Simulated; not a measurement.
**Single-point calculation of SrIF**

System: SrIF (slab, 3 atoms in the cell).
Method: DFT, HSE06 with spin-orbit coupling, plane waves, PAW (unnamed code).

The run did not end well. The geometry comes from this level: r2SCAN. Figures and captions count atoms from 1; the log counts them from 0 in places.

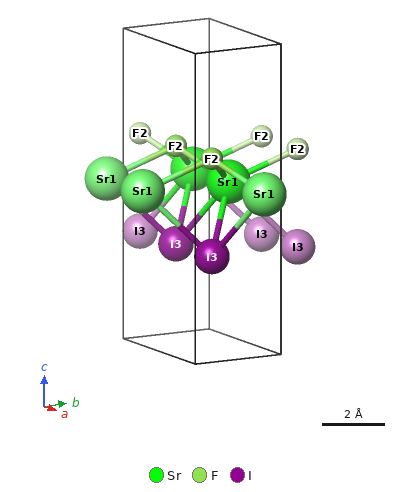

*The structure as given in the input (ball-and-stick view of the 2 × 1 repeat of the cell, with the vacuum cut short, seen slightly off an axis; neighbours outside the cell are drawn fainter; atoms are numbered from 1 in the order of the input). An atom can appear more than once, as a periodic image.*

The input:
```yaml
crystal:
  lattice:
    - [4.0908992921, 0.0, 0.0]
    - [-2.045449646, 3.5428227113, 0.0]
    - [0.0, 0.0, 31.0090351216]
  atoms:
    - { symbol: Sr, position: [0.3333333333, 0.6666666667, 0.3033391721] }
    - { symbol: F, position: [0.6666666667, 0.3333333333, 0.3356160869] }
    - { symbol: I, position: [0.6666666667, 0.3333333333, 0.2317587085] }
  periodic: [true, true, false]
kpoints:
  mp_grid: { grid: [6, 6, 1] }
  band_path:
    path: [[0.0, 0.0, 0.0], [0.5, 0.0, 0.0], [0.3333333333, 0.3333333333, 0.0]]
    npoints: 1
hamiltonian:
  xc: hse06
scf:
  occupations: { method: fixed }
  n_extra_bands: 8
magnetization:
  noncollinear: true
  spin_orbit: true
output:
  eigenvalues: true
```

Hardware: 4 threads of Arm Neoverse V2, 24 GiB of memory available, shared host.

Launch command:
```bash
dft run input.yaml --threads 4 --pin off --max-ram 5529MiB --backend cpu --events-out ev --progress --plain --runs-dir out
```

What the program printed:
```
scf.n_extra_bands = 8 over 34 filled bands (N_el = 34.0): the run solves 42 bands
Engine: dft, aarch64-unknown-linux-gnu
Pseudopotentials: kind: paw_fr
Pseudopotential: Sr, paw_fr, valence charge 10, recommended cutoff 420 eV (normal), Sr.paw#standard-fr
Pseudopotential: F, paw_fr, valence charge 7, recommended cutoff 420 eV (normal), F.paw#standard-fr
Pseudopotential: I, paw_fr, valence charge 17, recommended cutoff 420 eV (normal), I.paw#standard-fr
Functional definition: HSE06
  parameter a = 0.25
  parameter omega = 0.11/bohr
  exchange = pbe_x - a*pbe_x_sr(omega) + a*exact_x_sr(omega)
  correlation = pbe_c
davidson cushion auto → on  (no smearing: the cushion is to keep the highest requested band from converging to the state above it; pin scf.eigensolver.cushion to override)
non-collinear run that drives no moment, with spin-orbit: no starting moment large enough to seed its density (crystal.atoms[].spin), no starting occupations that ask for one, no magnetisation constraint and no magnetic field, so the semilocal B_xc is pinned to zero
Crystal: 3 atoms, lattice volume = 449.424 Å³
Basis set: ecut = 420 eV, 8755 PW (Γ)
Bands: 42, of which v1, the nominal top of the filled ones, is band 34 counted from 1 (33 counted from 0)
Symmetry: 6 space group operations + 6 with time reversal
Magnetic group: BNS 156.50 (UNI 1280), of the structure as read, at distance tolerance 7.7e-5 Å
k-points: 7 of 36 (time reversal used)
Projection manifold: j_resolved (fully-relativistic pseudo-atomic orbitals)
Non-local potential: Sr, projectors of the file, l = 0: 3, l = 1: 4, l = 2: 4
Non-local potential: F, projectors of the file, l = 0: 2, l = 1: 4, l = 2: 2
Non-local potential: I, projectors of the file, l = 0: 2, l = 1: 4, l = 2: 4, l = 3: 4
PAW form: soft (Blöchl's): semilocal exchange-correlation on the pseudo side does not see the compensation charge
PAW frozen core: Sr, regenerated for the run's functional, and the local potential with it (the file was generated under x = pbe(κ = 0.804, μ = 0.2195149727645171), c = pbe(β = 0.06672455060314922))
PAW frozen core: F, regenerated for the run's functional, and the local potential with it (the file was generated under x = pbe(κ = 0.804, μ = 0.2195149727645171), c = pbe(β = 0.06672455060314922))
PAW frozen core: I, regenerated for the run's functional, and the local potential with it (the file was generated under x = pbe(κ = 0.804, μ = 0.2195149727645171), c = pbe(β = 0.06672455060314922))
PAW one-centre angular grid: Sr, 110 points (default); XC on 64 Gauss nodes
PAW one-centre angular grid: F, 110 points (default); XC on 64 Gauss nodes
PAW one-centre angular grid: I, 590 points (default); XC on 205 of its mesh's 2799 points in the sphere
Initial density: superposition of atomic densities (neutral atoms: chi_scale 0, normalization atom)
Initial wavefunctions: pseudopotential atomic-orbital guess
Functional: x = pbe(κ = 0.804, μ = 0.2195149727645171), c = pbe(β = 0.06672455060314922), warm-up for x = pbe(κ = 0.804, μ = 0.2195149727645171) + 0.25 (exact − pbe) at short range (hse, ω = 0.20786987370883472 Å⁻¹), c = pbe(β = 0.06672455060314922); HSE06 as pw.x's `hse` composes it (authors' and Libxc's form: `xc: wpbeh`)
iter 1 solved again at ethr=1.26e-2 eV; its pass at ethr=1.00e-1 eV (dr2=4.28e0 eV) is discarded
SCF iter   1: F=—  HF=-11875.086492 eV  |F-HF|=—  |Δ(HF+E_count)|=         —  Δρ=2.80e-2  dr2=4.16e0  dr2_m=0.00e0 (ungated)  ethr=1.26e-2  |M|=0.00e0 ∫|m|=0.00e0 μB  |m|>n=0.0e0 m-floor=0.0e0 τ_xc=0.0e0  β_m=0.30  ⟨swp⟩=6.9  Hψ=1887  notcnv=0
preconditioner: auto → none  [insulator: Δε(μ)=2.619 eV  Ē_g=10.089 eV  n_scr=22 (ndim 8)  ℏωp=6.6 eV  f_vac=0.763]
SCF iter   2: F=—  HF=-11873.903286 eV  |F-HF|=—  |Δ(HF+E_count)|=    1.18e0  Δρ=8.34e-3  dr2=4.44e-1  dr2_m=0.00e0 (ungated)  ethr=1.22e-2  |M|=0.00e0 ∫|m|=0.00e0 μB  |m|>n=0.0e0 m-floor=0.0e0 τ_xc=0.0e0  β_m=0.34  ⟨swp⟩=4.7  Hψ=764  notcnv=0  defer=2
SCF iter   3: F=—  HF=-11873.845985 eV  |F-HF|=—  |Δ(HF+E_count)|=   5.73e-2  Δρ=5.40e-3  dr2=1.11e-1  dr2_m=0.00e0 (ungated)  ethr=1.31e-3  |M|=0.00e0 ∫|m|=0.00e0 μB  |m|>n=0.0e0 m-floor=0.0e0 τ_xc=0.0e0  β_m=0.48  ⟨swp⟩=6.3  Hψ=866  notcnv=0  defer=13
SCF iter   4: F=—  HF=-11873.857354 eV  |F-HF|=—  |Δ(HF+E_count)|=   1.14e-2  Δρ=1.75e-3  dr2=6.63e-2  dr2_m=0.00e0 (ungated)  ethr=3.26e-4  |M|=0.00e0 ∫|m|=0.00e0 μB  |m|>n=0.0e0 m-floor=0.0e0 τ_xc=0.0e0  β_m=0.41  ⟨swp⟩=5.6  Hψ=832  notcnv=0  defer=10
iter 5 solved again at ethr=1.28e-5 eV; its pass at ethr=1.95e-4 eV (dr2=4.37e-3 eV) is discarded
SCF iter   5: F=—  HF=-11873.848933 eV  |F-HF|=—  |Δ(HF+E_count)|=   8.42e-3  Δρ=6.63e-4  dr2=4.57e-3  dr2_m=0.00e0 (ungated)  ethr=1.28e-5  |M|=0.00e0 ∫|m|=0.00e0 μB  |m|>n=0.0e0 m-floor=0.0e0 τ_xc=0.0e0  β_m=0.38  ⟨swp⟩=3.9  Hψ=1528  notcnv=0  defer=10
SCF iter   6: F=-11873.849221 eV  HF=-11873.849094 eV  |F-HF|=1.28e-4  |Δ(HF+E_count)|=   1.61e-4  Δρ=3.08e-4  dr2=2.91e-4  dr2_m=0.00e0 (ungated)  ethr=1.28e-5  |M|=0.00e0 ∫|m|=0.00e0 μB  |m|>n=0.0e0 m-floor=0.0e0 τ_xc=0.0e0  ⟨swp⟩=5.1  Hψ=791  notcnv=0  defer=2
SCF 1 stopped early in 6 iterations: F = -11873.849221 eV  dr2 = 2.91e-4
  greatest PAW one-centre occupation: 0.998 electrons in one spin orbital (limit 2), on the I atom at site 2 (counted from 0), in its partial waves of l = 2
Projection manifold: j_resolved (fully-relativistic pseudo-atomic orbitals)
Initial density: handed on by an earlier stage of this run
Initial wavefunctions: those handed on with the density
Functional: x = pbe(κ = 0.804, μ = 0.2195149727645171) + 0.25 (exact − pbe) at short range (hse, ω = 0.20786987370883472 Å⁻¹), c = pbe(β = 0.06672455060314922); HSE06 as pw.x's `hse` composes it (authors' and Libxc's form: `xc: wpbeh`)
Exchange kernel: α = 0.2500, screened, ω = 0.2079 Å⁻¹, Wigner–Seitz truncation, v(0) = 1046.8229 eV·Å³, q-mesh 6×6×1, nearest image of the exchange supercell L = 24.55 Å, pair-density grid 24×24×150, without the augmentation charges, whose exchange is taken in its separable form by FFT convolution over the k-point mesh (sized by the pseudopotential files, 24×24×216 at the most)
Frozen-core exchange: fock
SCF iter   1: F=—  HF=-11874.404176 eV  |F-HF|=—  |Δ(HF+E_count)|=         —  Δρ=2.48e-3  dr2=4.94e-2  dr2_m=0.00e0 (ungated)  ethr=8.57e-6  |M|=0.00e0 ∫|m|=0.00e0 μB  |m|>n=0.0e0 m-floor=0.0e0 τ_xc=0.0e0  β_m=0.30  ⟨swp⟩=15.0  Hψ=1630  notcnv=0
preconditioner: auto → none  [insulator: Δε(μ)=2.851 eV  Ē_g=10.269 eV  n_scr=22 (ndim 8)  ℏωp=6.6 eV  f_vac=0.787]
SCF iter   2: F=—  HF=-11874.389788 eV  |F-HF|=—  |Δ(HF+E_count)|=   1.44e-2  Δρ=6.59e-4  dr2=2.64e-3  dr2_m=0.00e0 (ungated)  ethr=8.57e-6  |M|=0.00e0 ∫|m|=0.00e0 μB  |m|>n=0.0e0 m-floor=0.0e0 τ_xc=0.0e0  β_m=0.52  ⟨swp⟩=6.1  Hψ=1081  notcnv=0  defer=2
SCF iter   3: F=—  HF=-11874.396168 eV  |F-HF|=—  |Δ(HF+E_count)|=   6.38e-3  Δρ=3.21e-4  dr2=4.24e-4  dr2_m=0.00e0 (ungated)  ethr=5.73e-6  |M|=0.00e0 ∫|m|=0.00e0 μB  |m|>n=0.0e0 m-floor=0.0e0 τ_xc=0.0e0  β_m=0.52  ⟨swp⟩=5.9  Hψ=997  notcnv=0
SCF iter   4: F=—  HF=-11874.396061 eV  |F-HF|=—  |Δ(HF+E_count)|=   1.06e-4  Δρ=8.23e-5  dr2=6.88e-5  dr2_m=0.00e0 (ungated)  ethr=1.14e-6  |M|=0.00e0 ∫|m|=0.00e0 μB  |m|>n=0.0e0 m-floor=0.0e0 τ_xc=0.0e0  β_m=0.66  ⟨swp⟩=3.3  Hψ=713  notcnv=0
SCF iter   5: F=—  HF=-11874.396146 eV  |F-HF|=—  |Δ(HF+E_count)|=   8.47e-5  Δρ=3.31e-5  dr2=9.67e-6  dr2_m=0.00e0 (ungated)  ethr=1.73e-7  |M|=0.00e0 ∫|m|=0.00e0 μB  |m|>n=0.0e0 m-floor=0.0e0 τ_xc=0.0e0  β_m=0.66  ⟨swp⟩=5.6  Hψ=940  notcnv=0  defer=14
SCF iter   6: F=-11874.396143 eV  HF=-11874.396144 eV  |F-HF|=6.75e-7  |Δ(HF+E_count)|=   1.93e-6  Δρ=9.91e-6  dr2=1.62e-6  dr2_m=0.00e0 (ungated)  ethr=2.59e-8  |M|=0.00e0 ∫|m|=0.00e0 μB  |m|>n=0.0e0 m-floor=0.0e0 τ_xc=0.0e0  ⟨swp⟩=5.6  Hψ=889  notcnv=0
SCF 2 stopped early in 6 iterations: F = -11874.396143 eV  dr2 = 1.62e-6
hybrid outer 1: dexx = +7.458e-3 eV, tail = 1.36e-5 eV
Projection manifold: j_resolved (fully-relativistic pseudo-atomic orbitals)
Exchange kernel: α = 0.2500, screened, ω = 0.2079 Å⁻¹, Wigner–Seitz truncation, v(0) = 1046.8229 eV·Å³, q-mesh 6×6×1, nearest image of the exchange supercell L = 24.55 Å, pair-density grid 24×24×150, without the augmentation charges, whose exchange is taken in its separable form by FFT convolution over the k-point mesh (sized by the pseudopotential files, 24×24×216 at the most)
Frozen-core exchange: fock
SCF iter   1: F=—  HF=-11874.396173 eV  |F-HF|=—  |Δ(HF+E_count)|=         —  Δρ=1.54e-5  dr2=1.96e-6  dr2_m=0.00e0 (ungated)  ethr=2.00e-7  |M|=0.00e0 ∫|m|=0.00e0 μB  |m|>n=0.0e0 m-floor=0.0e0 τ_xc=0.0e0  β_m=0.30  ⟨swp⟩=6.0  Hψ=781  notcnv=0
preconditioner: auto → none  [insulator: Δε(μ)=2.757 eV  Ē_g=10.072 eV  n_scr=22 (ndim 8)  ℏωp=6.6 eV  f_vac=0.789]
SCF iter   2: F=—  HF=-11874.396172 eV  |F-HF|=—  |Δ(HF+E_count)|=   2.99e-7  Δρ=1.02e-5  dr2=4.90e-7  dr2_m=0.00e0 (ungated)  ethr=5.40e-9  |M|=0.00e0 ∫|m|=0.00e0 μB  |m|>n=0.0e0 m-floor=0.0e0 τ_xc=0.0e0  β_m=0.58  ⟨swp⟩=5.6  Hψ=851  notcnv=0  defer=2
SCF iter   3: F=—  HF=-11874.396172 eV  |F-HF|=—  |Δ(HF+E_count)|=   4.13e-8  Δρ=9.16e-6  dr2=5.45e-7  dr2_m=0.00e0 (ungated)  ethr=1.07e-9  |M|=0.00e0 ∫|m|=0.00e0 μB  |m|>n=0.0e0 m-floor=0.0e0 τ_xc=0.0e0  β_m=0.49  ⟨swp⟩=5.0  Hψ=1007  notcnv=0
SCF iter   4: F=—  HF=-11874.396172 eV  |F-HF|=—  |Δ(HF+E_count)|=   1.04e-7  Δρ=4.75e-6  dr2=1.35e-7  dr2_m=0.00e0 (ungated)  ethr=1.07e-9  |M|=0.00e0 ∫|m|=0.00e0 μB  |m|>n=0.0e0 m-floor=0.0e0 τ_xc=0.0e0  β_m=0.60  ⟨swp⟩=3.0  Hψ=670  notcnv=0
iter 5 solved again at ethr=8.00e-12 eV; its pass at ethr=3.43e-10 eV (dr2=2.72e-9 eV) is discarded
SCF iter   5: F=-11874.396172 eV  HF=-11874.396172 eV  |F-HF|=2.54e-9  |Δ(HF+E_count)|=   2.57e-8  Δρ=7.98e-7  dr2=1.92e-8  dr2_m=0.00e0 (ungated)  ethr=8.00e-12  |M|=0.00e0 ∫|m|=0.00e0 μB  |m|>n=0.0e0 m-floor=0.0e0 τ_xc=0.0e0  ⟨swp⟩=5.1  Hψ=1701  notcnv=0  defer=1
SCF 3 converged in 5 iterations: F = -11874.396172 eV  dr2 = 1.92e-8
```

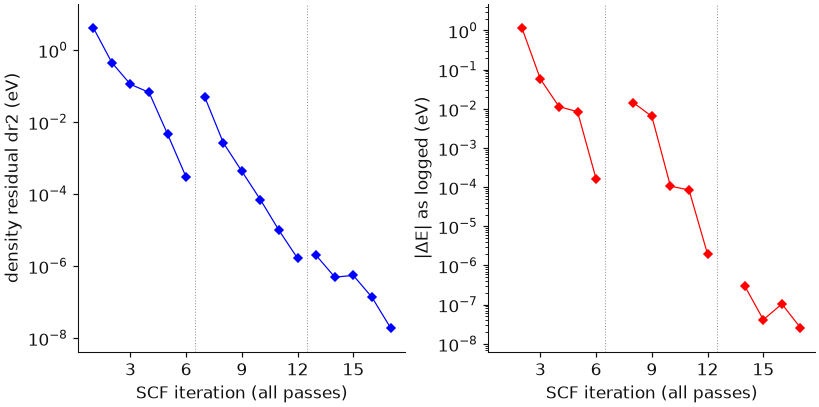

*Convergence of the self-consistent field: density residual dr2 and size of the energy change against the SCF iteration. The run starts with a semilocal functional; after that each stretch between dotted lines is one SCF of the hybrid functional between two exact rebuilds of the exchange operator by the outer loop. Early passes are stopped at a loose threshold.*

The passes take 6, 6 and 5 iterations.

```
hybrid outer 2: dexx = +1.748e-7 eV, tail = 4.50e-8 eV, Δε = 3.64e-3 eV (about 2.53e-4 eV left of the loop's levels)
the search or the solves at the SCF's close seem to have found levels that the self-consistency loop had missed (the run counts 1). By its estimate they hold under 1e-12 electrons; where the run keeps them, the occupations were computed again with them
NSCF: frozen V_eff on 3 k-points
```

Outcome:

```tsv
quantity	value
outcome	stopped at the time limit
wall time	13 min (CPU time 51 min)
peak memory	4.4 GiB
```

What went wrong:

The run was cut off by its time limit, so the output is incomplete.
